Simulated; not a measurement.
# The atoms of SiO₂ glass

A SiO₂ glass at 2.20 g/cm³. 84 atoms were melted at 4000 K with Guillot and Sator's pair potential (2007) with the boron terms of Wang and co-workers (2018) and cooled to 300 K at 100 K/ps, and the energy was minimised. The frame is the periodic cell; solids at its faces reach over the edge.

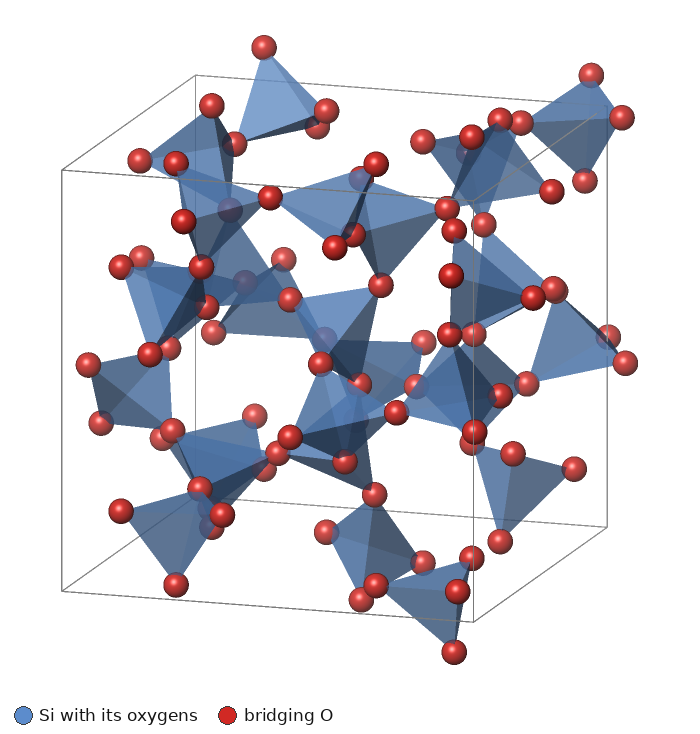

Each solid has a Si atom inside and that atom's oxygens at its corners. All 56 oxygens bridge: they belong to two or more such atoms. Neighbouring polyhedra share one corner each, never an edge.

Values given without a source come from calculations.

Cost of the run (SCF, PBE, SiO2, 84 atoms, k-mesh 1×1×1, cutoff 420 eV): 8.8 s of wall time on 4 threads of Arm Neoverse V2, shared host.
